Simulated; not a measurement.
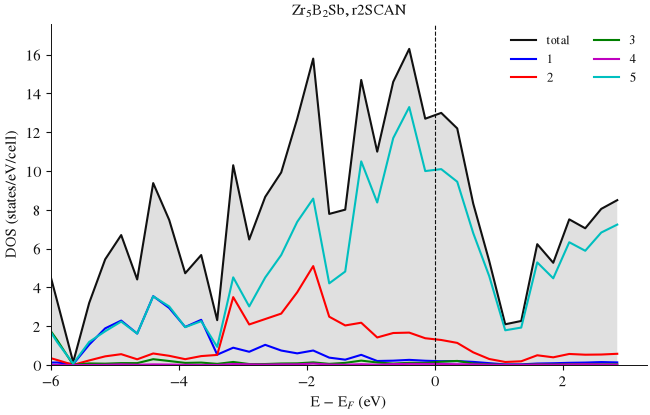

Density of states. Energies are counted from the Fermi level. The partial curves are projected on Löwdin-orthogonalised atomic shells.

System: Zr₅B₂Sb, space group I4/mcm (No. 140), 16 atoms in the cell.

Level of theory: DFT with r2SCAN, PAW plane waves, no spin polarisation, 6×6×6 k mesh, Gaussian smearing of 0.086 eV.

Assign each number in the legend. The candidates: B 2p, B 2s, Sb 5p, Sb 5s, Zr 4d.

1 is Sb 5p; 2 is B 2p; 3 is B 2s; 4 is Sb 5s; 5 is Zr 4d.

What is the density of states at the Fermi level?

It is a metal. The density of states at the Fermi level is about 13 per eV and cell (mean within 0.25 eV), or 0.8 per atom.

The structure was built from a prototype or by substitution, so it need not be a known phase. The atoms aren't at rest in this cell (largest force 2.2 eV/Å), so the relaxed material can differ. The cell is at 32 GPa in this functional.

Cost: the run behind this (16 atoms in its input) took 2.1 min (wall time) on one thread (processor not recorded). The program was a development build.
